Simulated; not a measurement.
# C2H4NOSn (doublet): what the fields show

```xyz
9

C     0.4631   -1.6525   -0.3510
O     0.2898   -0.2791   -0.6000
Sn    0.2019    1.0339    0.8554
C    -0.5131    2.7206   -0.2168
N    -0.8236    3.7028   -0.7361
H    -0.1278   -2.0121    0.5021
H     1.5156   -1.9026   -0.1742
H     0.1331   -2.1967   -1.2402
H    -1.0507    0.5395    1.9439
```

Geometry: PBE0-D4/def2-TZVP; core potentials replace the inner electrons of Sn.

Computed with UKS PBE0-D4/def2-TZVPP.

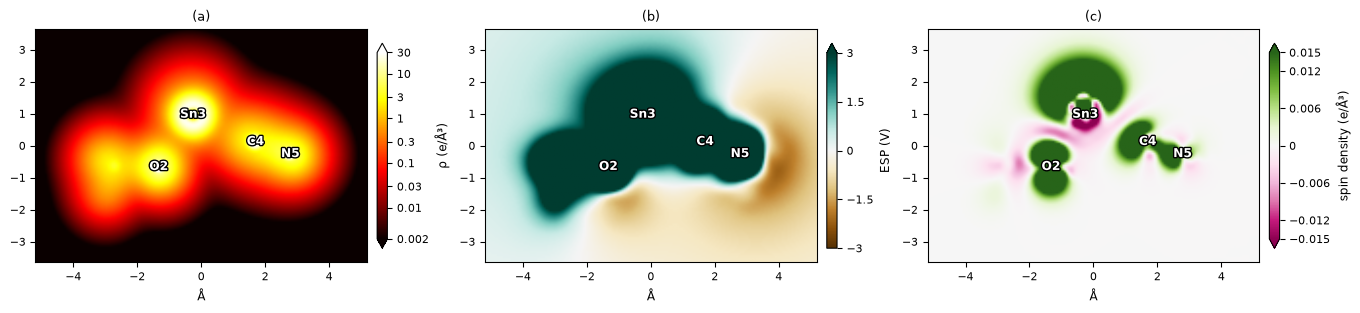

Figure 1. (a) electron density; (b) molecular electrostatic potential; (c) spin density on the plane of atoms O2, Sn3 and C4.

Describe what can be read from this map.

Atoms in the plane: O, Sn, C and N. C–N (1.15 Å): ρ at the midpoint is about 3.7 e/Å³. Sn–O (1.96 Å): the density is about 0.83 e/Å³ at the midpoint. C–Sn (2.12 Å): the density is about 0.69 e/Å³ at the midpoint. The unpaired spin (1 electron) lies mostly on Sn3 (about 0.7), O2 (about 0.1) and H9 (about 0.1), in electrons by Hirshfeld's partition. In this plane, outside the dense part of the molecule, the potential is most negative (−2.2 V) near N5.

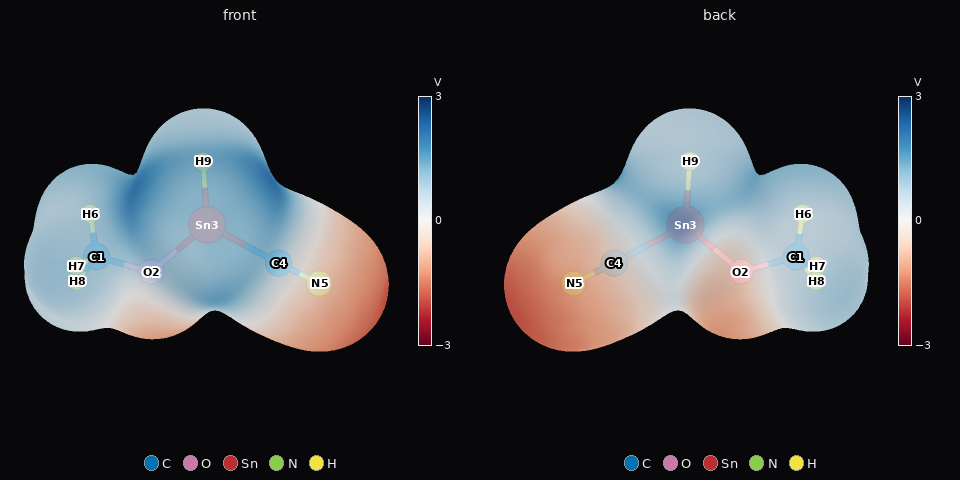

Figure 2. The electrostatic potential painted on the density surface at 0.002 e/bohr³, seen from the front and from behind; red is negative and blue positive.

Which sites attract a positive test charge, and which a negative one?

A positive charge is drawn to the negative regions and a negative charge to the positive ones. The most negative region (about −1.8 V) lies over N5, the most positive (about +2.2 V) over Sn3. N5 is a likely acceptor of a hydrogen bond.

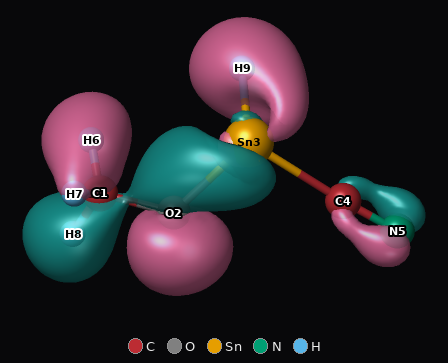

Figure 3. The HOMO−1 (β) at ±0.08 Å⁻³ᐟ² (teal and pink are the two phases), seen across its widest extent.

What is the character of this orbital?

By Hirshfeld shares it lies mainly on O2 (about 50 %), Sn3 (about 15 %), C1 (about 15 %), H9 (about 10 %) and H8 (about 5 %). Its energy is −8.76 eV.

Timing: the PBE0-D4/def2-TZVPP single point behind this (9 atoms in its input) took 9 s (wall time) on 2 threads of AMD EPYC 7R13. Command: `dft run in.yaml --threads 2 --pin off --events-out ev --progress --plain --max-ram 32768MiB --backend cpu`. The host was shared with other jobs. The program was a development build.
